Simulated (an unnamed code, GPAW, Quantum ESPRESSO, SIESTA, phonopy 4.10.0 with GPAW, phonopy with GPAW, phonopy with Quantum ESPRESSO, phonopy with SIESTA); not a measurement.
# BiB: heat capacity C_V against temperature, fitted and tested on a withheld row

System: BiB, 1 B and 1 Bi in the cell, space group Fm-3m. Cell as run: a = 3.649, b = 3.649, c = 3.649 Å, angles 60.0, 60.0, 60.0°, 2 atoms.

Method: DFT LDA, scalar-relativistic, plane waves, GPAW PAW setups (phonopy 4.10.0 with GPAW 26.7.0). Settings shared by all rows: cutoff 650 eV, smearing width 0.1 eV, 6×6×6 k-mesh, own relaxed cell on, 2×2×2 supercell, displacement 0.02 Å, n displaced cells 2. These are harmonic frequencies at zero temperature: anharmonic shifts and linewidths and thermal expansion are left out. Spin-orbit coupling is left out, which can matter for the heavy elements here. The q mesh stands for a supercell only 7.3 Å across, so branches between the solved wavevectors are rough.

Harmonic thermodynamic functions per atom, summed by phonopy over a mesh off the zone centre; melting is ignored.

Computed values, one withheld:

```csv
temperature (K),heat capacity C_V (J/mol-atom/K)
0,0.00
50,8.54
100,14.66
200,20.88
300,22.93
400,23.77
500,24.18
600,24.40
700,24.55
800,24.64
900,24.70
1000,?
```

Choose a law, fit it, and give the withheld heat capacity C_V (temperature = 1000 K).

**Law.** At high temperature the harmonic heat capacity approaches 3R as C_V = 3R (1 − Θ²/20T² + b/T⁴), a parabola in 1/T², with Θ the second-moment Debye temperature. Only rows above 0.85 × 3R are used. In symbols, C_V = c0 + c1 w + c2 w², w = 10⁴/T², with heat capacity C_V in J/mol-atom/K.

**Fit.** Least squares on 7 rows gives c0 = 24.9409, c1 = -19.5979 and c2 = 13.5244.

```csv
temperature (K),w,computed,fit,computed − fit
300,0.11111,22.93,22.930,0.000
400,0.0625,23.77,23.769,0.001
500,0.04,24.18,24.179,0.001
600,0.027778,24.40,24.407,-0.007
700,0.020408,24.55,24.547,0.003
800,0.015625,24.64,24.638,0.002
900,0.012346,24.70,24.701,-0.001
```

The intercept, 24.94, stands against 3R = 24.94 J/(mol K). From the linear term, Θ = √(−20 × 10⁴ c1 / c0) = 396 K.

**Prediction.** At temperature = 1000 K, w = 0.01, so the law predicts 24.746 J/mol-atom/K. The computed value is 24.75 J/mol-atom/K, within one unit of its last digit of the prediction. The row lies beyond the fitted rows, so this is an extrapolation. The miss is of the size of the rounding of the printed values.

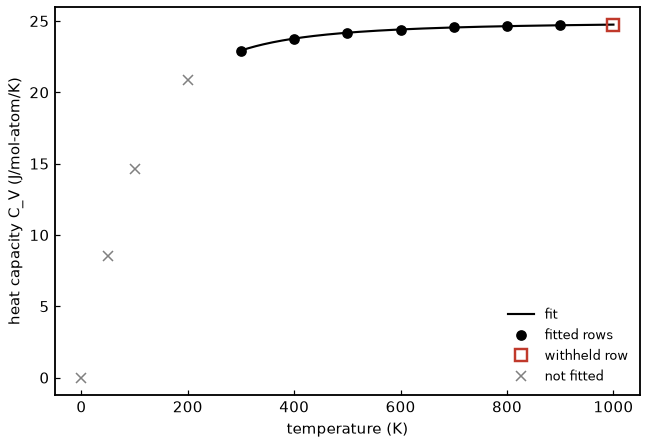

The rows, the fitted law and the withheld row.

Run time: 6.9 min on 4 MPI ranks of AMD EPYC 9R45 (Zen 5), shared host (GPAW, forces on displaced supercells, LDA, BiB, 2 atoms in the unit cell, k-mesh 6×6×6, supercell 2×2×2).

[Host names and launcher messages were left out of these logs when they were recorded.]

[Logs are printed without paths, hosts, clocks, repeated set-up lines and the standing remarks that a program may print on its own settings, such as how far it seeks lower states.]

[Hosts, paths, dates, database ids (printed as entryN), source tags and the programs' standing remarks are cut or masked in the printed files.]

[This study's Quantum ESPRESSO runs used version 7.5.]
